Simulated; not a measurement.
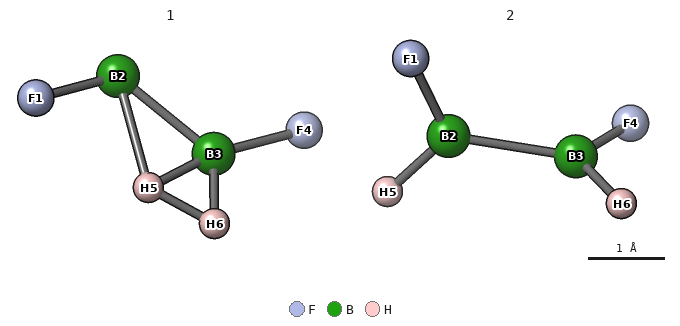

Two geometries of B₂H₂F₂, drawn at one scale. One is the start of a relaxation, the other its converged end. A ball-and-stick model, seen at a tilt.

All numbers below come from an electronic-structure code, RKS B3LYP/def2-SVP. Settings: no spin polarisation; force threshold 0.02 eV/Å; at most 50 steps.

Which one is relaxed?

Structure 2 is the relaxed one. The run was meant to prepare an end point of a later path (hydrogen shift) calculation, from a guessed geometry; whether the relaxed structure still is that end point isn't judged here. Over 17 accepted moves (18 points after the start) the energy falls by 644.5 kJ/mol. The largest force component goes from 7.4 to 0.0091 eV/Å. The line search rejected the trial step at point 6 of the run, counted from 0. The atom that moves furthest after the best rigid fit is H5 (1.64 Å). By element the largest moves are H 1.64 Å, B 0.85 Å, F 0.71 Å. Near-neighbour distances that change, for instance: H5–H6 1.002 → 3.381 Å, B3–H5 1.170 → 2.593 Å, B2–H5 1.679 → 1.216 Å, B3–F4 1.546 → 1.329 Å. Bonds break: B3–H5 (1.17 → 2.59 Å). Among the angles between lasting bonds that change: F4–B3–H6 120.4° → 115.8°, B2–B3–F4 117.7° → 120.9°.

Timing: the B3LYP/def2-SVP relaxation behind this (6 atoms in its input) took 27 s of wall time on one thread of Intel Xeon Platinum 8488C (Sapphire Rapids), with a peak memory of 0.15 GiB. Command: `dft run input.yaml --threads 1 --pin off --max-ram 2048MiB --backend cpu --events-out ev --progress --plain --runs-dir out`. The host was shared, and the program was a development build.
